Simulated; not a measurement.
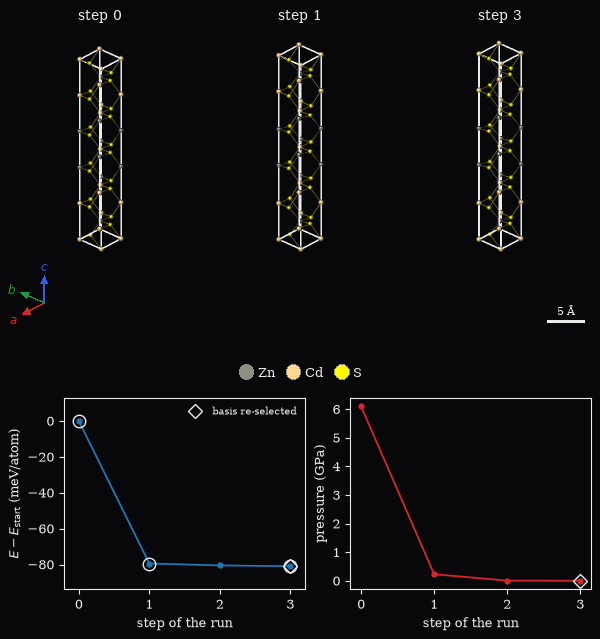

Frames of a relaxation of solid Zn2Cd3S5 (a generated structure, set up in I-4m2) (coarse preliminary run), marked on the history of the run. Style: ball-and-stick. Shown: the conventional cell (2 times the calculation's cell), from a free direction. Lengths and directions refer to the drawn axes.

Level of theory: DFT PBE, scalar-relativistic, plane waves, PAW. Set-up: plane-wave cutoff 420 eV; k-point mesh 6 × 6 × 6; occupations gaussian; smearing width 0.1 eV; no spin polarisation; cell and atoms relaxed; force threshold 0.04 eV/Å; at most 70 steps.

What happens along the run?

The energy falls by 81.0 meV per atom in 2 accepted moves (3 points after the start). The largest force component goes from 1.6 to 0.016 eV/Å. The pressure goes from 6.10 to 0.00 GPa. The SCF was repeated once at an unchanged geometry on a basis and grid sized afresh for the cell, which shifted the energy by 0.4 meV per atom at most. The largest moves relative to the cell, 0.22 Å, are those of S atoms. Largest moves by element: S 0.22 Å, Cd 0.11 Å, Zn 0.05 Å. The drawn cell changes as follows: a = b 3.959 → 4.040 Å (+2.0 %), c 27.993 → 28.845 Å (+3.0 %); the volume changes by +7.3 %. Near-neighbour distances that change, for instance: Cd–S 2.424 → 2.548 Å, S–Zn 2.424 → 2.387 Å. Among the angles between lasting bonds that change: S–Zn–S 109.5° → 115.6°, Zn–S–Zn 109.5° → 115.6°, Cd–S–Cd 109.5° → 104.9°. The space group stays I-4m2 (No. 119). From step 0 to 1: S atoms move most (0.20 Å), volume +7.0 %, energy −79.4 meV per atom. From step 1 to 3: S atoms move most (0.02 Å), volume +0.3 %, energy −1.5 meV per atom.

```tsv
step	E − E(0), meV/atom	largest force component, eV/Å	pressure, GPa	volume, Å³/atom	note
0	0.00	1.6347	6.10	21.936	
1	-79.44	0.1899	0.23	23.469	
2	-80.51	0.0156	0.01	23.536	
3	-80.95	0.0160	0.00	23.536	same geometry, new basis
```

Cost: the PBE cell relaxation behind this (10 atoms in its input) took 83 s (wall time) on 4 threads of Intel Xeon at 2.5 GHz (Skylake/Cascade Lake), with a peak memory of 0.91 GiB. The command was `dft run input.yaml --threads 4 --pin off --max-ram 8192MiB --backend cpu --events-out ev --progress --plain --runs-dir out`. The host was shared with other jobs. The program was a development build.
